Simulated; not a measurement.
# CH₃AlF₂O₂: what the fields show

Input file:

```
crystal:
  periodic: [false, false, false]
  atoms:
    - {symbol: C, position_ang: [0.510828, -0.083895, -1.932848]}
    - {symbol: Al, position_ang: [0.452423, -0.563970, 0.827185]}
    - {symbol: F, position_ang: [1.984219, -0.620252, 1.479606]}
    - {symbol: F, position_ang: [-0.557502, -1.830599, 1.215494]}
    - {symbol: O, position_ang: [0.807104, -0.894990, -1.074367]}
    - {symbol: O, position_ang: [-0.248211, 0.974646, 0.521034]}
    - {symbol: H, position_ang: [0.731995, -0.317835, -2.991862]}
    - {symbol: H, position_ang: [-0.596445, 1.574605, 1.178934]}
    - {symbol: H, position_ang: [0.027637, 0.869119, -1.641078]}
basis:
  gaussian:
    orbitals: def2-SVPD
total_charge: 0
hamiltonian:
  xc: {name: PBE0}
output: {forces: true, orbitals: {seedname: orbitals}}
```

Launched as:

```sh
dft run input.yaml --threads 2 --pin off --max-ram 4350MiB --events-out events.jsonl --progress --plain --runs-dir runs
```

Geometry: PBE0-D3(BJ)/def2-SVP.

Level of theory: isolated molecule in a Gaussian basis; Kohn-Sham density functional theory, functional PBE0.

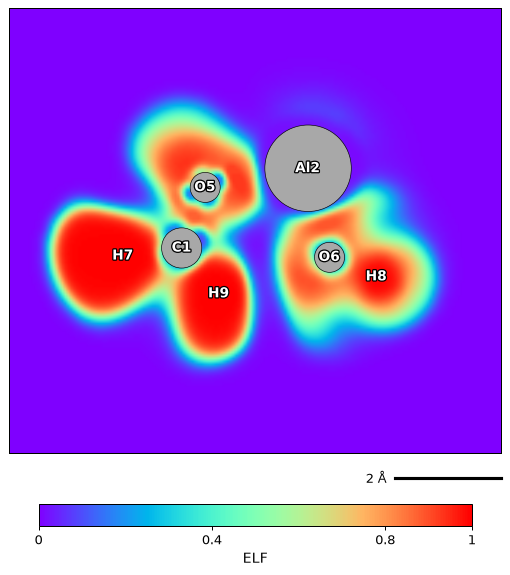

Figure 1. ELF on the plane of atoms C1, O5 and Al2. Grey discs cover the atomic cores.

**Interpret the plot.**

The section cuts through C, Al, O and H sites.
C–O (1.22 Å): the ELF peaks at about 0.85 between the atoms: a short, multiple covalent bond.
Al–O (1.72 Å): the ELF peaks at about 0.90 in the valence shell of O, 0.6 Å from its nucleus, and is about 0.35 at the midpoint.
O–H (0.96 Å): the ELF climbs to about 1 towards the hydrogen, as it does in any bond to H (an ordinary covalent bond to hydrogen).
Al–O (1.96 Å): the ELF peaks at about 0.95 in the valence shell of O, 0.7 Å from its nucleus, and is about 0.50 at the midpoint.
C–H (1.11 Å): the ELF climbs to about 1 towards the hydrogen (a covalent bond by its length).
The ELF also peaks beside O6 and O5, away from the bonds: lone-pair regions.

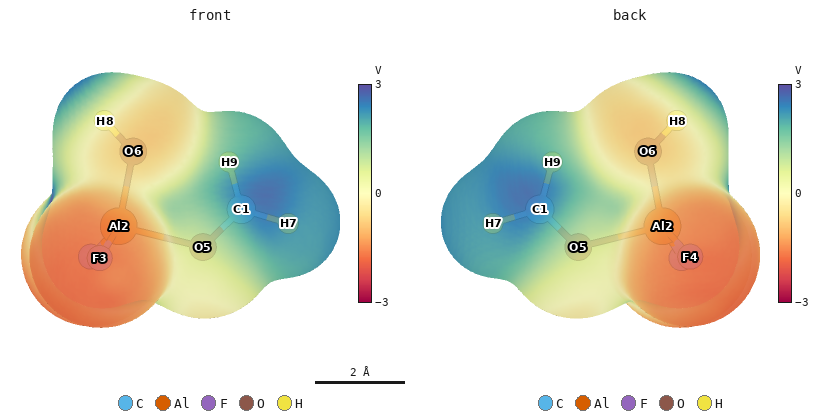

Figure 2. The molecular electrostatic potential painted on the density surface at 0.002 e/bohr³, seen from the front and from behind; red is negative and blue positive.

**Describe the electrostatic potential map.**

The most negative region (about −1.8 V, or −42 kcal/mol for a unit charge) lies over F3 and F4, the most positive (about +2.7 V, or +62 kcal/mol for a unit charge) over C1 and Al2.

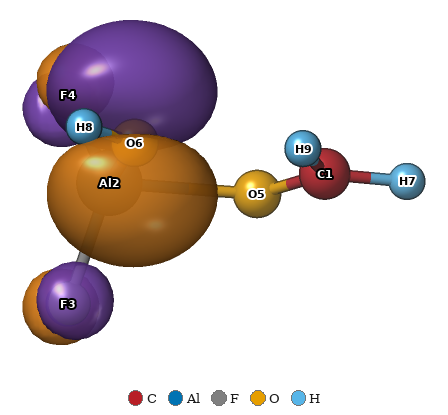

Figure 3. The HOMO at ±0.1 Å⁻³ᐟ² (orange and purple are the two phases), seen from one side.

**What is the character of this orbital?**

Its weight (Hirshfeld) is mainly on O6 (about 80 %); largely a lone pair of O6. Its energy is −9.08 eV.

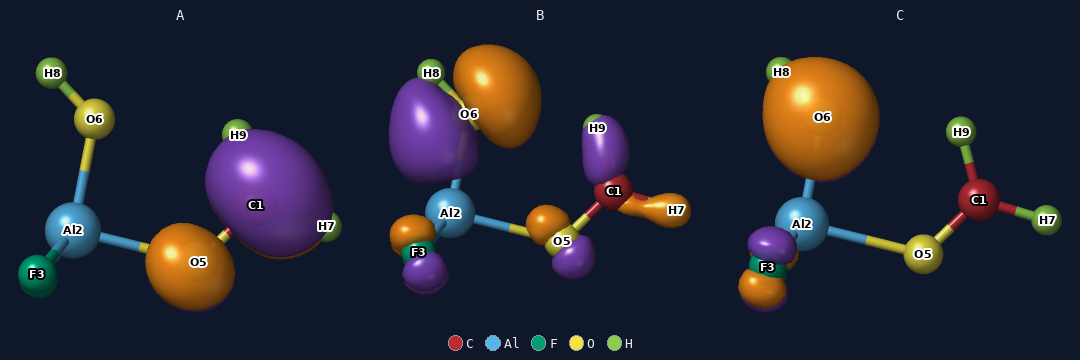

Figure 4. Three frontier orbitals at ±0.15 Å⁻³ᐟ² (orange and purple are the two phases), in no order.

**Which picture is the HOMO−1, the HOMO and the LUMO?**

B is the HOMO−1 (−9.66 eV). By Hirshfeld shares it lies mainly on O6 (about 65 %); largely a lone pair of O6. C is the HOMO (−9.08 eV). It lies mainly on O6 (about 80 %); largely a lone pair of O6. A is the LUMO (−3.38 eV). Its weight (Hirshfeld) is mainly on C1 (about 55 %), O5 (about 30 %), H7 (about 5 %) and H9 (about 5 %); π-antibonding (π*) across C1–O5.

**What is the HOMO–LUMO gap?**

5.70 eV between the orbital energies.

The run behind this (9 atoms in its input) took 4.2 s of wall time on 2 threads of Arm Neoverse V2. The host was shared with other jobs. The program was a development build.
